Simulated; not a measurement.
# Thermal expansion of YC

YC in the cubic space group Fm3̄m, a = 5.033 Å. Computed with PBEsol phonons from the program in the quasi-harmonic approximation.

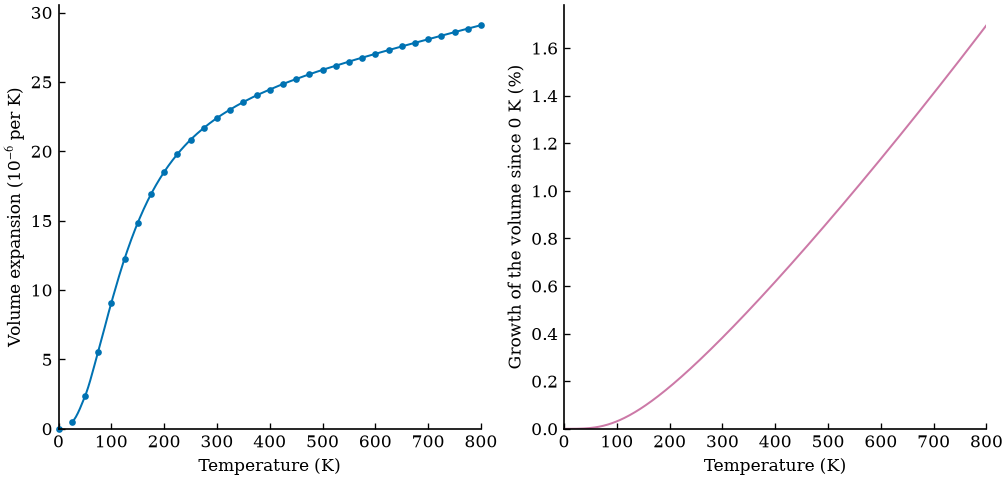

At 300 K the volume grows by 22.4 × 10⁻⁶ per kelvin, which is 7.5 × 10⁻⁶ for a length. From 0 to 800 K the volume grows by 1.70 % in all. The quasi-harmonic approximation behind this lets the phonons depend on the volume and on nothing else, which fails near melting.

This is a hypothetical crystal: its structure was drawn up for calculations, not measured.

Cost of the run (DFPT phonons, PBEsol, YC, 2 atoms, k-mesh 16×16×16, cutoff 420 eV, q-mesh 4×4×4): 3.7 min of wall time on 4 threads of Arm Neoverse V2, shared host.
